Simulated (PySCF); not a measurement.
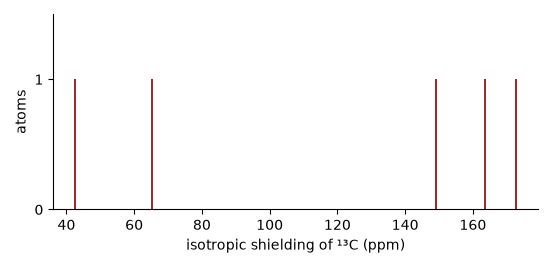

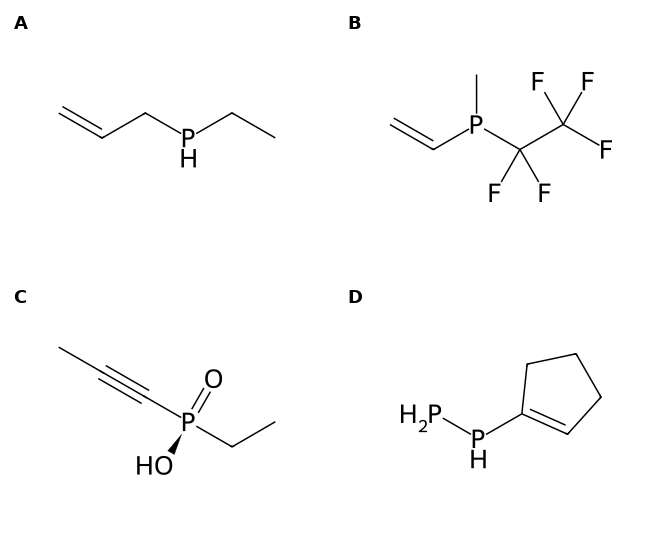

The sticks are computed shieldings of one of the molecules, for one fixed geometry (GFN2-xTB) with near-equal lines merged to their mean. Low shielding means a high chemical shift. Method: GIAO PBE0/pcSseg-1 NMR shielding, non-relativistic, gas phase (PySCF 2.14.0).

Question: Match the spectrum to a structure.

Answer: A, `C=CCPCC`. Its 5 C atoms give lines at 42.6, 65.4, 149.1, 163.4, 172.6 ppm.

The geometry is semi-empirical. Around P such bond lengths and angles can be off by a tenth of an ångström or more and by several degrees, and values that hang on the shape move with them.

Timing: 4 timed runs behind this (PBE0/pcSseg-1 NMR shielding; inputs of 17 atoms) took 47 s to 2.3 min of wall time each, on one thread (processor not recorded).
